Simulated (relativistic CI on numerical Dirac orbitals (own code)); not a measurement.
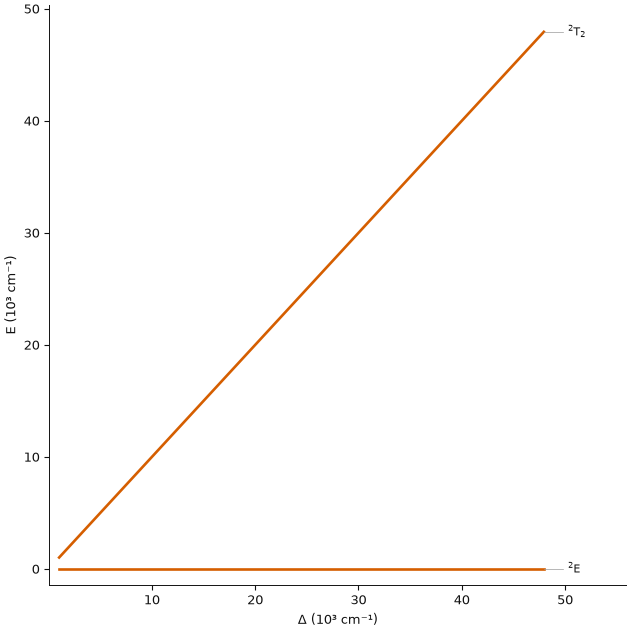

Energies of the terms of d⁹ in an octahedral field as Δ is swept, with B = 1,020 cm⁻¹, C = 4,070 cm⁻¹. Parametric ligand-field model of a d shell (Racah B and C, crystal field, no spin-orbit coupling), computed by exact diagonalisation. Parity subscripts are left off.

Question: Describe the ground state along the sweep.

Answer: The ground term is ²E over the whole range. At Δ = 45,900 cm⁻¹ the lowest spin-allowed transitions from ²E go to ²T₂ at 45,900 cm⁻¹ (218 nm).
